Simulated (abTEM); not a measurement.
# Rocking curve of the 100 reflection of AlN

AlN in the hexagonal space group P6₃mc, a = 3.121 Å and c = 5.002 Å. A beam of 200 keV electrons is tilted in steps through the Bragg condition of 100 (1.0 on the axis, a tilt of 4.64 mrad), in a multislice simulation (abTEM) with the atoms at rest. It is also turned 55 mrad off the zone axis [001], so that at the Bragg condition 88 % or more of the intensity stays in the row of reflections through the direct beam and 100.

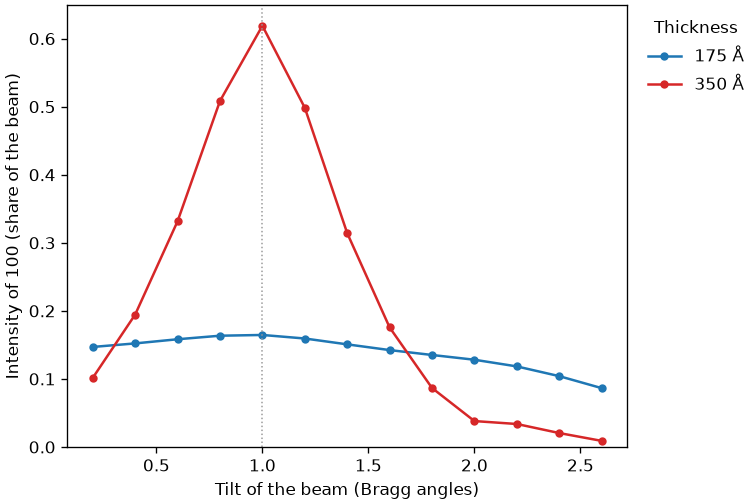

Behind 175 Å the curve is a single broad hump of 16 %. Behind 350 Å the highest value shown is 62 %, at the Bragg condition. The potential includes the change by bonding. With free atoms alone the curve for 350 Å would differ by up to 10 % of its highest value; such differences let electron diffraction measure bonding.

Run time: 18 s on 1 thread of AMD EPYC 9R14 (Zen 4), shared host (abTEM, rocking curves, AlN).
